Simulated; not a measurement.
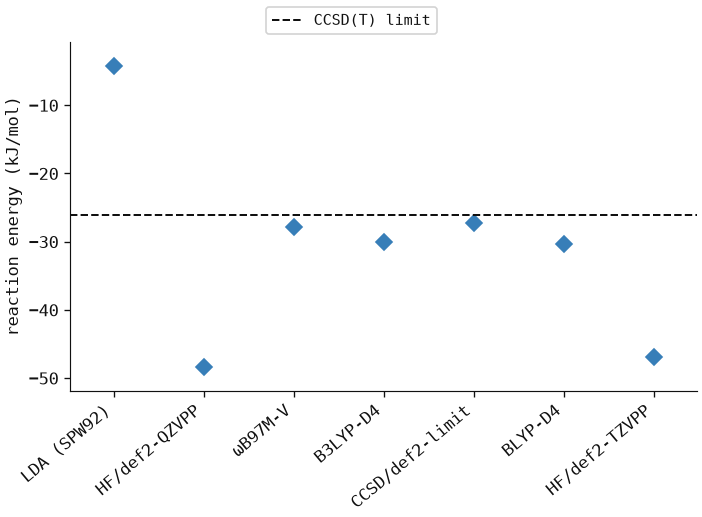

Electronic reaction energy of B₂SnH₅F ([BH2][SnH2][BH]F) + H₂O (O) → BSnH₅O ([BH2][SnH2][OH]) + BH₂F (BF) (SMILES in brackets) at several levels (functionals in def2-TZVPP unless a basis is named), isolated molecules at PBE0-D4 triple-zeta geometries, minima by their frequencies, no zero-point or thermal terms. The line is frozen-core CCSD(T) at the basis limit (MP2 extrapolated from triple and quadruple zeta, plus CCSD(T) less MP2 in a smaller set). Core potentials past Kr.

### What do zero-point energy and temperature add?

Zero-point change −2.3 kJ/mol; at 298.15 K and 1 bar the CCSD(T) limit plus thermal terms gives an enthalpy of reaction of −30.7 and a free energy of −30.7 kJ/mol (harmonic PBE0-D4 modes, ideal gas).

### Give the values.

```tsv
level	kJ/mol	less CCSD(T) limit
LDA (SPW92)	−4.2	21.8
HF/def2-QZVPP	−48.3	−22.3
ωB97M-V	−27.9	−1.9
B3LYP-D4	−30.0	−4.0
CCSD/def2-limit	−27.3	−1.3
BLYP-D4	−30.3	−4.3
HF/def2-TZVPP	−46.9	−20.9
CCSD(T) limit	−26.0	0.0
```

Caveats: outer-core shells are correlated without core-valence functions, which makes the correlated values less sure; spin-orbit coupling is left out, and with Sn it can shift these values; one conformer of each flexible molecule.
